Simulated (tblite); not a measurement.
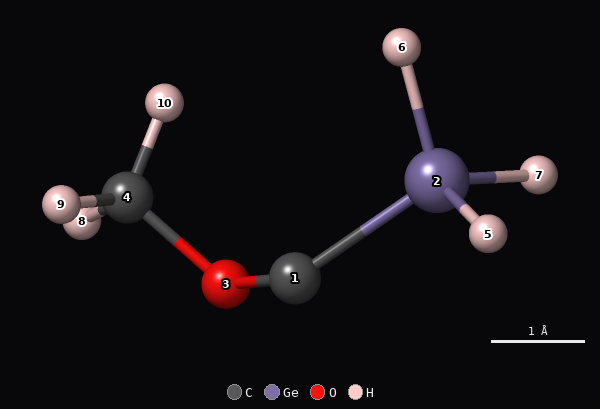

**Figure 1.** The structure as given in the input (ball-and-stick view, seen at a tilt; atoms are numbered from 1 in the order of the input). Sticks mark near contacts.

## Run report: C2H6GeO, frequency calculation

The run: frequency calculation of C2H6GeO, multiplicity 3. Method and program: GFN2-xTB harmonic vibrations, gas phase (tblite 0.8.0).

Input
```
{"job": {"kind": "ir", "xc": "GFN2-xTB", "basis": "xTB"}, "charge": 0, "multiplicity": 3}
C      0.536760    -0.536374     0.676030
Ge     1.767287     0.472223    -0.374174
O     -0.576400    -1.159007     0.363895
C     -1.795812    -0.422975     0.321310
H      2.961175     0.688269     0.487388
H      1.212474     1.835873    -0.719634
H      2.207143    -0.141313    -1.677319
H     -2.581043    -1.133044     0.069429
H     -1.999603     0.035295     1.292893
H     -1.731979     0.361052    -0.439817
```

The first line tells a small driver script what to run in tblite; the rest is the geometry in Å.

Machine: 1 CPU thread, shared host.

Command:
```bash
OMP_NUM_THREADS=1 python <driver script> task.json out
```

What the program printed
```
mode    cm-1     km/mol
  1      60.7      1.34
  2      88.0      2.63
  3     111.3      0.53
  4     216.1      1.05
  5     381.0      5.04
  6     457.5     79.35
  7     514.6    128.09
  8     557.9     66.95
  9     771.9    381.97
 10     833.8    101.56
 11     841.2    134.44
 12     916.8     19.36
 13    1091.5      1.08
 14    1113.7      0.29
 15    1299.6    108.62
 16    1387.9     11.98
 17    1445.3      8.75
 18    1454.3      7.31
 19    1859.0    181.51
 20    1917.9    463.64
 21    2094.8    394.96
 22    2934.9     28.27
 23    2954.4     22.33
 24    3028.3      8.81
```

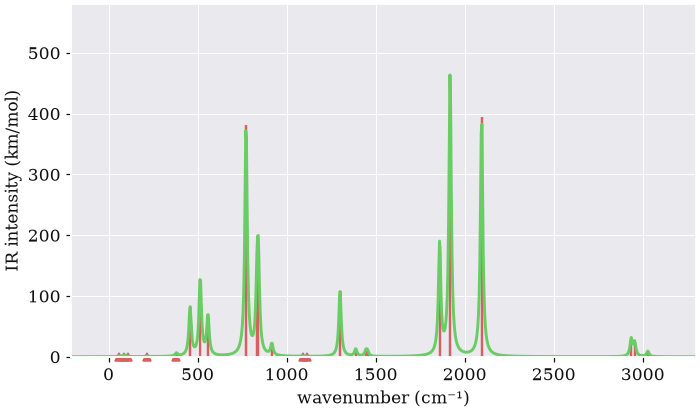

**Figure 2.** Harmonic infrared spectrum, unscaled: sticks (degenerate modes added up, dark ones marked on the axis) with a Lorentzian envelope of 16 cm⁻¹ full width, scaled to the tallest stick. 24 modes from 61 to 3028 cm⁻¹, none imaginary. The strongest line is at 1918 cm⁻¹ (464 km/mol).

Key numbers

| quantity | value |
| --- | --- |
| outcome | converged |
| peak memory | 0.19 GiB |

The GFN2-xTB harmonic vibrations run behind this (10 atoms in its input) took 0.15 s of wall time on one thread of Intel Xeon Platinum 8488C. The machine was shared with other jobs.
